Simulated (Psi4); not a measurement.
**Property calculation of PH$_{3}$S**

- system: PH$_{3}$S, SMILES [PH3]=S
- method: CASSCF/6-31G*, RHF (Psi4 1.11)

The geometry comes from this level: GFN2-xTB.

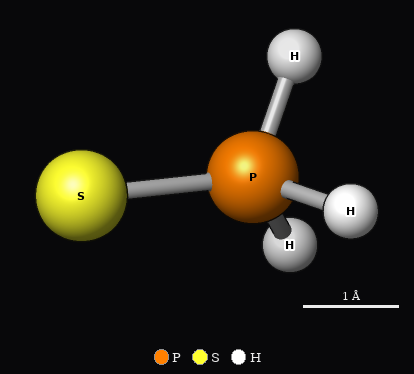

Fig. 1: The structure (ball-and-stick view, seen at a tilt).

The input (job.in):
```
memory 1.6 GB

molecule m {
  0 1
  P      0.01496663    -0.01247219     0.01447530
  S      2.38424855    -1.77849684     2.09997705
  H     -2.20500803     0.87292119     1.12351777
  H     -1.00622247    -1.27855090    -2.05827080
  H      0.81203421     2.19657985    -1.17969933
  units bohr
  symmetry c1
}

set basis 6-31G*
set puream true
set scf_type df
set restricted_docc [16]
set active [2]
set mcscf_type df
set mcscf_maxiter 80
set mcscf_r_convergence 0.0001
set mcscf_e_convergence 1e-06
set nat_orbs true

e, wfn = energy('casscf', return_wfn=True)
oeprop(wfn, 'DIPOLE', 'QUADRUPOLE', 'MULLIKEN_CHARGES', 'LOWDIN_CHARGES', title='CASSCF')
print_variables()
```

Command:
```bash
psi4 -n 1 job.in job.out
```

What the program printed:
```
Psi4 1.11 release

   => Loading Basis Set <=

    Name: 6-31G*
    Role: ORBITAL
    Keyword: BASIS

         ---------------------------------------------------------
                                   SCF
                              RHF Reference
                        1 Threads,   1525 MiB Core
         ---------------------------------------------------------

  ==> Geometry <==

    Molecular point group: c1
    Full point group: C1

    Geometry (in Bohr), charge = 0, multiplicity = 1:

       Center              X                  Y                   Z               Mass
    ------------   -----------------  -----------------  -----------------  -----------------
         P           -1.110935233210     0.827972787648    -0.977773579115    30.973761998420
         S            1.258346686790    -0.938051862352     1.107728170885    31.972071174400
         H           -3.330909893210     1.713366167648     0.131268890885     1.007825032230
         H           -2.132124333210    -0.438105922352    -3.050519679115     1.007825032230
         H           -0.313867653210     3.037024827648    -2.171948209115     1.007825032230

  Running in c1 symmetry.

  Rotational constants: A =      3.69450  B =      0.24941  C =      0.24939 [cm^-1]
  Rotational constants: A = 110758.43763  B =   7477.19210  C =   7476.50504 [MHz]
  Nuclear repulsion =   93.089271445823286

  Charge       = 0
  Multiplicity = 1
  Electrons    = 34
  Nalpha       = 17
  Nbeta        = 17

  ==> Algorithm <==

  SCF Algorithm Type is DF.
  DIIS enabled.
  MOM disabled.
  Fractional occupation disabled.
  Guess Type is SAD.
  Energy threshold   = 1.00e-08
  Density threshold  = 1.00e-08
  Integral threshold = 1.00e-12

  ==> Primary Basis <==

  Basis Set: 6-31G*
    Blend: 6-31G*
    Number of shells: 22
    Number of basis functions: 42
    Number of Cartesian functions: 44
    Spherical Harmonics?: true
    Max angular momentum: 2

   => Loading Basis Set <=

    Name: (6-31G* AUX)
    Role: JKFIT
    Keyword: DF_BASIS_SCF

  ==> Integral Setup <==

  DFHelper Memory: AOs need 0.005 GiB; user supplied 1.118 GiB.
  SCF_SUBTYPE=INCORE selected. In-core MEM_DF algorithm will be used.
  Using in-core AOs.

  ==> MemDFJK: Density-Fitted J/K Matrices <==

    J tasked:                   Yes
    K tasked:                   Yes
    wK tasked:                   No
    Memory [MiB]:              1144
    Algorithm:                 Core
    Schwarz Cutoff:           1E-12
    Mask sparsity (%):       0.1134
    Fitting Condition:        1E-10

   => Auxiliary Basis Set <=

  Basis Set: (6-31G* AUX)
    Blend: CC-PVDZ-JKFIT
    Number of shells: 99
    Number of basis functions: 293
    Number of Cartesian functions: 335
    Spherical Harmonics?: true
    Max angular momentum: 3

  Minimum eigenvalue in the overlap matrix is 9.7474238337E-03.
  Reciprocal condition number of the overlap matrix is 2.4042480430E-03.
    Using symmetric orthogonalization.

  ==> Pre-Iterations <==

  SCF Guess: Superposition of Atomic Densities via on-the-fly atomic UHF (no occupation information).

   -------------------------
    Irrep   Nso     Nmo
   -------------------------
     A         42      42
   -------------------------
    Total      42      42
   -------------------------

  ==> Iterations <==

                           Total Energy        Delta E     RMS |[F,P]|

   @DF-RHF iter SAD:  -739.85264554400010   -7.39853e+02   0.00000e+00
   @DF-RHF iter   1:  -739.88498972012792   -3.23442e-02   6.75426e-03 DIIS/ADIIS
   @DF-RHF iter   2:  -739.94427113427332   -5.92814e-02   3.30855e-03 DIIS/ADIIS
   @DF-RHF iter   3:  -739.95858060978537   -1.43095e-02   6.41255e-04 DIIS/ADIIS
   @DF-RHF iter   4:  -739.95945766952946   -8.77060e-04   1.19994e-04 DIIS/ADIIS
   @DF-RHF iter   5:  -739.95949136060085   -3.36911e-05   3.24375e-05 DIIS
   @DF-RHF iter   6:  -739.95949352381604   -2.16322e-06   7.63395e-06 DIIS
   @DF-RHF iter   7:  -739.95949373037786   -2.06562e-07   2.41322e-06 DIIS
   @DF-RHF iter   8:  -739.95949375561895   -2.52411e-08   4.58274e-07 DIIS
   @DF-RHF iter   9:  -739.95949375642795   -8.08996e-10   7.13465e-08 DIIS
   @DF-RHF iter  10:  -739.95949375644409   -1.61435e-11   9.69402e-09 DIIS
  Energy and wave function converged.

  ==> Post-Iterations <==

    Orbital Energies [Eh]
    ---------------------

    Doubly Occupied:

       1A    -91.888972     2A    -80.022613     3A     -8.908582
       4A     -7.578294     5A     -6.591510     6A     -6.587139
       7A     -6.587138     8A     -5.472959     9A     -5.472956
      10A     -5.472785    11A     -1.016197    12A     -0.830084
      13A     -0.605198    14A     -0.604894    15A     -0.503550
      16A     -0.349163    17A     -0.349129

    Virtual:

      18A      0.140058    19A      0.165283    20A      0.165642
      21A      0.223625    22A      0.380218    23A      0.402772
      24A      0.402832    25A      0.445517    26A      0.557800
      27A      0.593051    28A      0.593056    29A      0.726852
      30A      0.755034    31A      0.755222    32A      0.863478
      33A      0.863701    34A      0.991653    35A      1.087692
      36A      1.087734    37A      1.171187    38A      1.200478
      39A      1.200765    40A      1.474061    41A      1.474307
      42A      1.642626

    Final Occupation by Irrep:
              A
    DOCC [    17 ]
    NA   [    17 ]
    NB   [    17 ]

  @DF-RHF Final Energy:  -739.95949375644409

   => Energetics <=

    Nuclear Repulsion Energy =             93.0892714458232859
    One-Electron Energy =               -1208.4152038822876420
    Two-Electron Energy =                 375.3664386800203943
    Total Energy =                       -739.9594937564440897

Computation Completed

Properties will be evaluated at   0.000000,   0.000000,   0.000000 [a0]

Properties computed using the SCF density matrix

 Multipole Moments:

 ------------------------------------------------------------------------------------
     Multipole            Electronic (a.u.)      Nuclear  (a.u.)        Total (a.u.)
 ------------------------------------------------------------------------------------

 L = 1.  Multiply by 2.5417464519 to convert [e a0] to [Debye]
 Dipole X            :          1.1370200           -2.3073834           -1.1703634
 Dipole Y            :         -0.8514458            1.7230471            0.8716013
 Dipole Z            :          1.0046383           -2.0341519           -1.0295137
 Magnitude           :                                                    1.7858717

 ------------------------------------------------------------------------------------

	total time  =          0 seconds =       0.00 minutes
  Constructing Basis Sets for MCSCF...

   => Loading Basis Set <=

    Name: (6-31G* AUX)
    Role: JKFIT
    Keyword: DF_BASIS_SCF

         ---------------------------------------------------------
                Multi-Configurational Self-Consistent Field
                            (a 'D E T C I' module)

         ---------------------------------------------------------

   ==> Parameters <==

    EX LEVEL       =        2      H0 BLOCKSIZE  =     1000
    VAL EX LEVEL   =        0      H0 GUESS SIZE =     1000
    H0COUPLINGSIZE =        0      H0 COUPLING   =       NO
    MAXITER        =       12      NUM PRINT     =       20
    NUM ROOTS      =        1      ICORE         =        1
    PRINT LVL      =        1      FCI           =      YES
    R CONV         = 1.00e-07      MIXED         =      YES
    E CONV         = 1.00e-06      MIXED4        =      YES
    R4S            =       NO      REPL OTF      =       NO
    DIAG METHOD    =      SEM      FOLLOW ROOT   =        0
    PRECONDITIONER = DAVIDSON      UPDATE        = DAVIDSON
    S              =   0.0000      Ms0           =      YES
    GUESS VECTOR   =  H0BLOCK      OPENTYPE      =     NONE
    COLLAPSE SIZE  =        1      HD AVG        = EVANGELISTI
    MAX NUM VECS   =       13      REF SYM       =     AUTO
    IOPEN        =       NO

    EX ALLOW       =  1  1
    STATE AVERAGE  =  0(1.00)

   ==> CI Orbital and Space information <==

   ------------------------------------
               Space    Total     A
   ------------------------------------
                 Nso       42    42
                 Nmo       42    42
               Ndocc       17    17
               Nsocc        0     0
   ------------------------------------
               MCSCF Spaces
   ------------------------------------
         Frozen DOCC        0     0
     Restricted DOCC       16    16
              Active        2     2
     Restricted UOCC       24    24
         Frozen UOCC        0     0
   ------------------------------------

   ==> Setting up CI strings <==

    There are 2 alpha and 2 beta strings
    The CI space requires 4 (4.00E+00) determinants and 1 blocks

   ==> Setting up DF-MCSCF integrals <==

  DFHelper Memory: AOs need 0.005 GiB; user supplied 1.192 GiB.
  SCF_SUBTYPE=INCORE selected. In-core MEM_DF algorithm will be used.
  Using in-core AOs.

  ==> MemDFJK: Density-Fitted J/K Matrices <==

    J tasked:                   Yes
    K tasked:                   Yes
    wK tasked:                   No
    Memory [MiB]:              1220
    Algorithm:                 Core
    Schwarz Cutoff:           1E-12
    Mask sparsity (%):       0.1134
    Fitting Condition:        1E-10

   => Auxiliary Basis Set <=

  Basis Set: (6-31G* AUX)
    Blend: CC-PVDZ-JKFIT
    Number of shells: 99
    Number of basis functions: 293
    Number of Cartesian functions: 335
    Spherical Harmonics?: true
    Max angular momentum: 3

  DFHelper Memory: AOs need 0.005 GiB; user supplied 1.192 GiB.
  SCF_SUBTYPE=INCORE selected. In-core MEM_DF algorithm will be used.
  Using in-core AOs.

   ==> Starting DF-MCSCF iterations <==

           Iter         Total Energy       Delta E   Orb RMS    CI RMS  NCI NORB
   @DF-MCSCF  1:   -739.959612540926   -1.1878e-04  6.09e-05  3.32e-14    1    1  Initial CI
      Warning! Maxstep = 0.53, scaling to 0.50
   @DF-MCSCF  2:   -739.962454914409   -2.8424e-03  7.96e-04  1.49e-15    2    1  TS
   @DF-MCSCF  3:   -739.963861933208   -1.4070e-03  4.95e-04  2.09e-15    2    1  TS
   @DF-MCSCF  4:   -739.964338766472   -4.7683e-04  2.53e-04  2.26e-15    2    1  TS, DIIS
   @DF-MCSCF  5:   -739.964514606080   -1.7584e-04  1.38e-04  6.84e-15    2    1  TS, DIIS
   @DF-MCSCF  6:   -739.964658529736   -1.4392e-04  1.14e-04  6.27e-15    2    1  TS, DIIS
   @DF-MCSCF  7:   -739.964668418996   -9.8893e-06  1.12e-04  5.63e-15    2    1  TS, DIIS
   @DF-MCSCF  8:   -739.964586328108    8.2091e-05  6.98e-05  3.35e-15    2    1  TS, DIIS
   @DF-MCSCF  9:   -739.964564268693    2.2059e-05  5.40e-05  3.70e-15    2    1  TS, DIIS
   @DF-MCSCF 10:   -739.964573445414   -9.1767e-06  1.85e-05  1.18e-15    2    1  TS, DIIS
   @DF-MCSCF 11:   -739.964573231222    2.1419e-07  8.04e-06  2.31e-15    2    1  TS, DIIS

          @DF-MCSCF has converged!

   @DF-MCSCF Final Energy: -739.964573231221834

   Computing CI Natural Orbitals

   ==> Starting CI iterations <==

    H0 Block Eigenvalue = -739.96457323

    Simultaneous Expansion Method (Block Davidson Method)
    Using 1 initial trial vectors

     Iter   Root       Total Energy       Delta E      C RMS

   @CI  0:     0   -739.964573231221   -1.1783E+00   3.7117E-13
    Warning: Norm of correction (root 0) is < 1.0E-13
   @CI  1:     0   -739.964573231221   0.0000E+00   2.4396E-15 c

   ==> Energetics <==

    SCF energy =         -739.959493756444090
    Total MCSCF energy = -739.964573231221834

   ==> MCSCF root 0 information <==

    MCSCF Root 0 energy =  -739.964573231221493

   Active Space Natural occupation numbers:

         A   1.993728         A   0.006272

   The 4 most important determinants:

    *   1    0.998431  (    0,    0)  17AX
    *   2   -0.055999  (    1,    1)  18AX

Properties will be evaluated at   0.000000,   0.000000,   0.000000 [a0]

Properties computed using the CASSCF density matrix

 Multipole Moments:

 ------------------------------------------------------------------------------------
     Multipole            Electronic (a.u.)      Nuclear  (a.u.)        Total (a.u.)
 ------------------------------------------------------------------------------------

 L = 1.  Multiply by 2.5417464519 to convert [e a0] to [Debye]
 Dipole X            :          1.1281266           -2.3073834           -1.1792568
 Dipole Y            :         -0.8442941            1.7230471            0.8787530
 Dipole Z            :          0.9960588           -2.0341519           -1.0380932
 Magnitude           :                                                    1.8001364

 ------------------------------------------------------------------------------------

Properties will be evaluated at   0.000000,   0.000000,   0.000000 [a0]

Properties computed using the CASSCF density matrix

 Multipole Moments:

 ------------------------------------------------------------------------------------
     Multipole            Electronic (a.u.)      Nuclear  (a.u.)        Total (a.u.)
 ------------------------------------------------------------------------------------

 L = 1.  Multiply by 2.5417464519 to convert [e a0] to [Debye]
 Dipole X            :          1.1281266           -2.3073834           -1.1792568
 Dipole Y            :         -0.8442941            1.7230471            0.8787530
 Dipole Z            :          0.9960588           -2.0341519           -1.0380932
 Magnitude           :                                                    1.8001364

 L = 2.  Multiply by 1.3450342976 to convert [e a0^2] to [Debye ang]
 Quadrupole XX       :        -80.3310250           59.5870663          -20.7439587
 Quadrupole XY       :         38.1031251          -38.4098693           -0.3067441
 Quadrupole XZ       :        -44.9565049           45.3446906            0.3881858
 Quadrupole YY       :        -57.6370527           36.7132250          -20.9238277
 Quadrupole YZ       :         33.5052886          -33.8041505           -0.2988620
 Quadrupole ZZ       :        -68.8695719           48.0138656          -20.8557062
 Traceless XX        :        -11.3851418           11.4823473            0.0972055
 Traceless YY        :         11.3088305          -11.3914940           -0.0826635
 Traceless ZZ        :          0.0763113           -0.0908534           -0.0145420

 ------------------------------------------------------------------------------------
  Mulliken Charges: (a.u.)
   Center  Symbol    Alpha    Beta     Spin     Total
       1     P     7.25965  7.25965  0.00000  0.48071
       2     S     8.22522  8.22522  0.00000 -0.45044
       3     H     0.50526  0.50526  0.00000 -0.01052
       4     H     0.50510  0.50510  0.00000 -0.01020
       5     H     0.50477  0.50477  0.00000 -0.00954

   Total alpha = 17.00000, Total beta = 17.00000, Total charge = -0.00000

  Lowdin Charges: (a.u.)
   Center  Symbol    Alpha    Beta     Spin     Total
       1     P     7.25364  7.25364  0.00000  0.49272
       2     S     8.23934  8.23934  0.00000 -0.47868
       3     H     0.50262  0.50262  0.00000 -0.00525
       4     H     0.50242  0.50242  0.00000 -0.00485
       5     H     0.50197  0.50197  0.00000 -0.00394

  Total alpha = 17.00000, Total beta = 17.00000, Total charge = -0.00000

  Variable Map:
  ----------------------------------------------------------------------------
  "CI CORRELATION ENERGY"        =>      -0.005079474777
  "CI ROOT 0 CORRELATION ENERGY" =>      -0.005079474777
  "CI ROOT 0 TOTAL ENERGY"       =>    -739.964573231221
  "CI TOTAL ENERGY"              =>    -739.964573231221
  "CURRENT CORRELATION ENERGY"   =>      -0.005079474777
  "CURRENT ENERGY"               =>    -739.964573231221
  "CURRENT REFERENCE ENERGY"     =>    -739.959493756444
  "DD SOLVATION ENERGY"          =>       0.000000000000
  "DETCI AVG DVEC NORM"          =>       0.000000000000
  "FCI CORRELATION ENERGY"       =>      -0.005079474777
  "FCI TOTAL ENERGY"             =>    -739.964573231221
  "HF KINETIC ENERGY"            =>     740.398132000085
  "HF POTENTIAL ENERGY"          =>   -1480.357625756530
  "HF TOTAL ENERGY"              =>    -739.959493756444
  "HF VIRIAL RATIO"              =>       1.999407564357
  "MCSCF TOTAL ENERGY"           =>    -739.964573231221
  "NUCLEAR REPULSION ENERGY"     =>      93.089271445823
  "ONE-ELECTRON ENERGY"          =>   -1208.415203882288
  "PCM POLARIZATION ENERGY"      =>       0.000000000000
  "PE ENERGY"                    =>       0.000000000000
  "SCF ITERATION ENERGY"         =>    -739.959493756444
  "SCF ITERATIONS"               =>      10.000000000000
  "SCF TOTAL ENERGY"             =>    -739.959493756444
  "TWO-ELECTRON ENERGY"          =>     375.366438680020

  Array Variable Map:
  ----------------------------------------------------------------------------
  "CASSCF DIPOLE"                =>      -1.179256793564 ... -1.038093187076 1 by 3
  "CASSCF QUADRUPOLE"            =>     -20.743958654750 ... -20.855706240880 1 by 6
  "CURRENT DIPOLE"               =>      -1.170363387109 ... -1.029513685127 1 by 3
  "SCF DIPOLE"                   =>      -1.170363387109 ... -1.029513685127 1 by 3
  "SCF TOTAL ENERGIES"           =>    -739.852645544000 ... -739.959493756444 1 by 11

    Psi4 run time: 0:00:01.12
```

Key numbers:

| quantity | value |
| --- | --- |
| outcome | converged |
| total energy | −739.964573 hartree |
| SCF energy | −739.959494 hartree |
| CASSCF energy | −739.964573 hartree |
| correlation energy | −0.005079 hartree |
| basis functions | 42 |
| hardware | 1 thread of Intel Xeon (Sapphire Rapids), 16 GiB of memory available, shared host |
| wall time | 2.4 s |
| peak memory | 0.2 GiB |

Remarks:

The record of the run, not the program, notes: active space taken by orbital order; may be a local solution.
